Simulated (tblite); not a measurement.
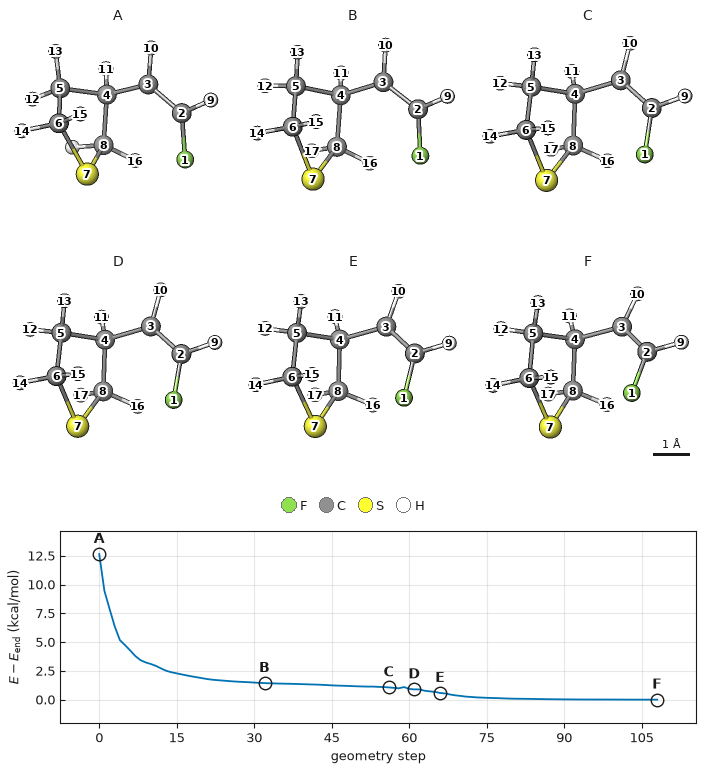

Frames of a relaxation of C6H9FS (charge +1, multiplicity 2), marked on the history of the run. A ball-and-stick model, seen from a free direction.

The calculation used GFN2-xTB geometry optimisation, gas phase (tblite). 

**Describe the path.**

Over 108 geometry steps the energy falls by 12.6 kcal/mol. The largest move after the best rigid fit is that of F1, 1.29 Å. By element the largest moves are F 1.29 Å, H 1.10 Å, S 0.40 Å, C 0.33 Å. Near-neighbour distances that change, for instance: C3–C4 1.464 → 1.504 Å, C6–S7 1.833 → 1.797 Å, C2–C3 1.299 → 1.327 Å, S7–C8 1.824 → 1.797 Å. Among the angles between lasting bonds that change: C4–C8–S7 99.1° → 109.0°, C5–C6–S7 100.3° → 108.4°, C3–C2–H9 119.7° → 125.4°. Groups turn about C3–C4 by about 45°. The run took 0.79 s on 1 thread of Arm Neoverse V1, with other jobs on the host. From step 0 to 32: H12 moves most (0.41 Å), energy −11.2 kcal/mol. From step 32 to 56: F and H atoms move most (0.53 Å), energy −0.37 kcal/mol. From step 56 to 61: F1 moves most (0.05 Å), energy −0.17 kcal/mol. From step 61 to 66: F1 moves most (0.22 Å), energy −0.31 kcal/mol. From step 66 to 108: F1 moves most (0.32 Å), energy −0.58 kcal/mol.
